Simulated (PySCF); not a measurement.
## NMR shielding calculation, with input and output: CH₉BN₂Si

- system: CH₉BN₂Si
- method: GIAO PBE0/pcSseg-1 NMR shielding, non-relativistic, gas phase (PySCF 2.14.0)

The geometry comes from this level: GFN2-xTB. It belongs to a series of runs on one base structure; here: PBE0/pcSseg-1; damp 0.3. Figures and captions count atoms from 1; the log counts them from 0 in places.

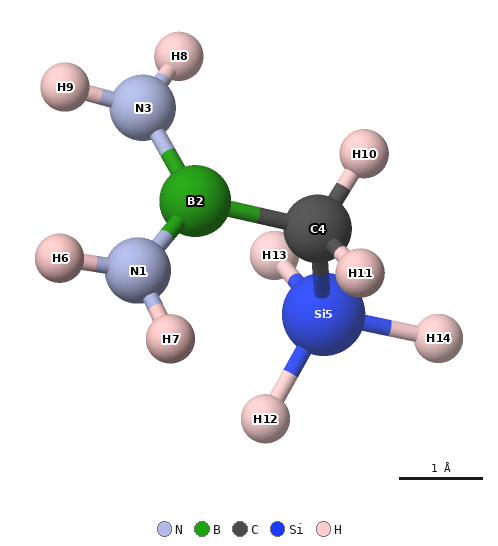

The input geometry (ball-and-stick view, seen at a tilt; atoms are numbered from 1 in the order of the input). Bond lengths as drawn: B–C 1.59 Å, B–N 1.41 Å, C–H 1.09 Å, C–Si 1.90 Å, H–N 1.00 Å and H–Si 1.47 Å.

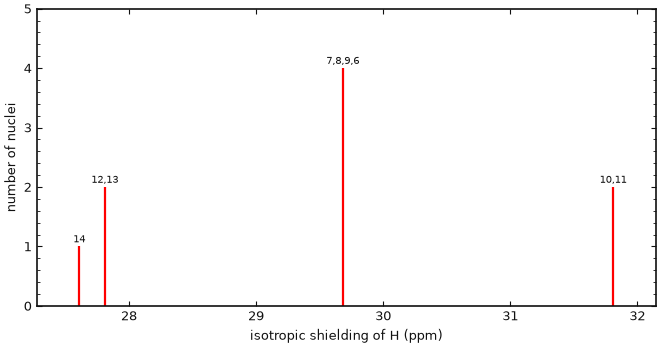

Isotropic shieldings of the hydrogen nuclei in this fixed geometry, labelled by atom number; shielding grows to the right, so chemical shift grows to the left. The least shielded is H14 (27.6 ppm), the most shielded H11 (31.8 ppm).

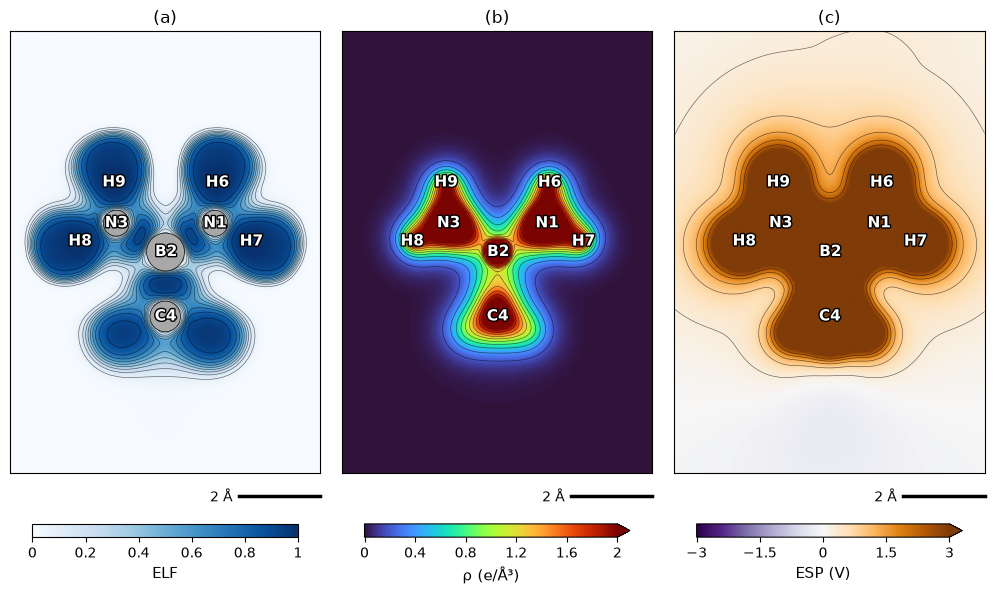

(a) electron localisation function; (b) total electron density; (c) molecular electrostatic potential on the plane of atoms B2, N3 and H9. Grey discs, where drawn, cover atomic cores. Atoms in the plane: N, B, C and H. B–N (1.41 Å): ρ is about 1.9 e/Å³ halfway; the ELF peaks at about 0.95 between the atoms, which marks a shared but strongly polarised pair. C–B (1.59 Å): ρ at the midpoint is about 1.3 e/Å³; the ELF peaks at about 0.95 between the atoms, which marks a shared electron pair. The potential has no marked negative region in this plane.

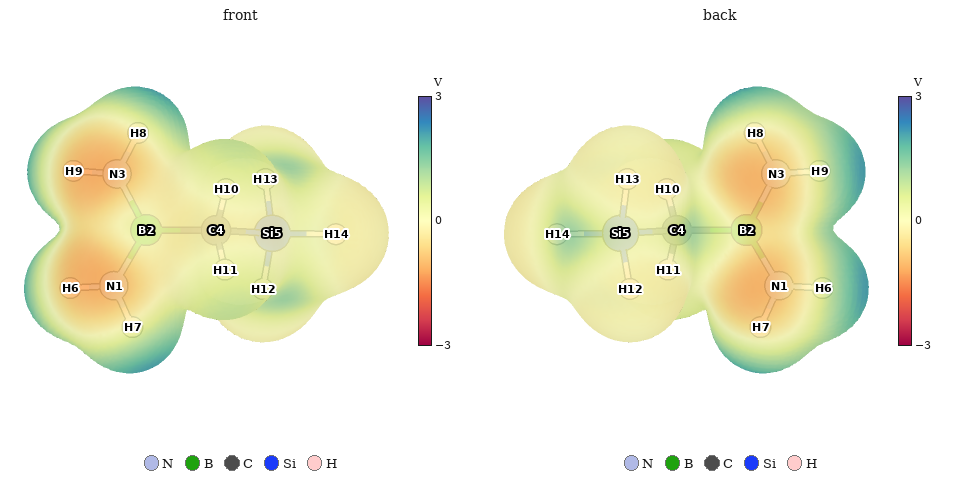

The electrostatic potential painted on the density surface at 0.004 e/bohr³, seen face on and from behind; red is negative and blue positive. Its dipole moment is 1.78 D.

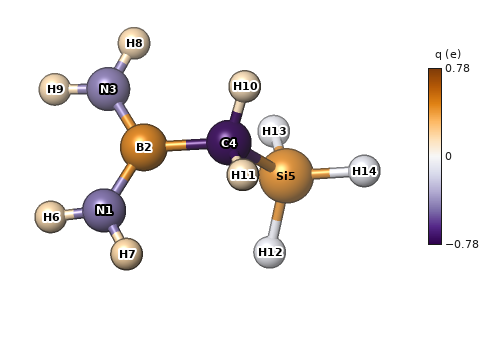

Mulliken charges, as the colour of each atom (ball-and-stick view, seen at a tilt; atoms are numbered from 1 in the order of the input; Mulliken charges depend strongly on the basis). By element: N −0.48, B +0.49, C −0.75, Si +0.48 and H −0.10 to +0.18 e.

The input and output of the run follow.

**The input**
```
{"job": {"kind": "nmr", "xc": "PBE0", "basis": "pcSseg-1", "pop": true, "scf": {"damp": 0.3}}, "charge": 0, "multiplicity": 1}
N     -1.666062    -0.979360    -0.304223
B     -0.875996     0.083300     0.165824
N     -1.321911     1.404752    -0.006228
C      0.524734    -0.200153     0.857427
Si     1.952871    -0.189400    -0.389200
H     -2.542434    -0.852435    -0.778342
H     -1.396286    -1.941794    -0.223497
H     -0.790541     2.203397     0.286320
H     -2.186679     1.647952    -0.455419
H      0.733939     0.549235     1.621996
H      0.518714    -1.164173     1.367651
H      1.758817    -1.210180    -1.426046
H      2.071936     1.120252    -1.041797
H      3.218218    -0.471866     0.303367
```

The first line tells a small driver script what to run in PySCF; the rest is the geometry in Å.

Command:
```bash
OMP_NUM_THREADS=1 python <driver script> task.json out
```

**Log**
```
damping 0.30 in the first 6 cycles
final grid: 104680 points
cycle   1  E = -467.0182633324  dE =  3.169e-01  |g| = 5.765e-01  |ddm| = 3.139e+00
cycle   2  E = -467.0729188674  dE = -5.466e-02  |g| = 3.280e-01  |ddm| = 6.702e-01
cycle   3  E = -467.0893608516  dE = -1.644e-02  |g| = 1.866e-01  |ddm| = 3.801e-01
cycle   4  E = -467.0946427106  dE = -5.282e-03  |g| = 1.074e-01  |ddm| = 2.067e-01
cycle   5  E = -467.0963356885  dE = -1.693e-03  |g| = 6.166e-02  |ddm| = 1.160e-01
cycle   6  E = -467.0958790230  dE =  4.567e-04  |g| = 7.718e-02  |ddm| = 9.284e-02
cycle   7  E = -467.0951638861  dE =  7.151e-04  |g| = 9.730e-02  |ddm| = 1.142e-01
cycle   8  E = -467.0971538598  dE = -1.990e-03  |g| = 1.842e-03  |ddm| = 6.199e-02
cycle   9  E = -467.0971547292  dE = -8.694e-07  |g| = 1.888e-04  |ddm| = 1.580e-03
cycle  10  E = -467.0971547367  dE = -7.519e-09  |g| = 4.972e-05  |ddm| = 1.647e-04
cycle  11  E = -467.0971547374  dE = -6.436e-10  |g| = 5.126e-06  |ddm| = 4.641e-05
converged SCF energy = -467.0971547374

GIAO shielding tensors (ppm)
atom      isotropic    diamagn.    paramagn.     s11        s22        s33       span
  0 N      203.614     316.760    -113.146    157.670    202.310    250.861     93.191
  1 B       73.050     193.565    -120.514     53.184     53.542    112.424     59.240
  2 N      203.356     316.923    -113.567    157.061    202.658    250.350     93.288
  3 C      190.506     256.005     -65.499    177.486    191.202    202.829     25.343
  4 Si     419.546     879.930    -460.384    390.821    395.488    472.331     81.510
  5 H       29.699      31.150      -1.451     23.768     26.531     38.797     15.029
  6 H       29.658      32.303      -2.644     23.494     27.896     37.584     14.090
  7 H       29.682      32.421      -2.739     23.505     28.038     37.504     13.999
  8 H       29.691      31.207      -1.516     23.792     26.495     38.784     14.992
  9 H       31.795      32.474      -0.679     27.581     29.448     38.355     10.774
 10 H       31.826      32.513      -0.687     27.532     29.552     38.392     10.860
 11 H       27.808      29.514      -1.705     24.325     26.420     32.681      8.356
 12 H       27.812      29.564      -1.752     24.317     26.458     32.661      8.344
 13 H       27.609      28.805      -1.196     24.241     25.167     33.420      9.179
```

**Results in brief**

| quantity | value |
| --- | --- |
| outcome | converged |
| total energy | −467.097155 hartree |
| HOMO | −6.79 eV |
| LUMO | 0.96 eV |
| dipole moment | 1.78 D |
| isotropic shielding, N | 203.4 to 203.6 ppm |
| isotropic shielding, B | 73.1 ppm |
| isotropic shielding, C | 190.5 ppm |
| isotropic shielding, Si | 419.5 ppm |
| isotropic shielding, H | 27.6 to 31.8 ppm |
| hardware | 1 CPU thread, shared host |
| wall time | 20 s |
| peak memory | 0.68 GiB |

**Notes**

Settings chosen away from the usual ones: PBE0/pcSseg-1; damp 0.3.

Hardware: one thread of Arm Neoverse V1. The machine was shared with other jobs.
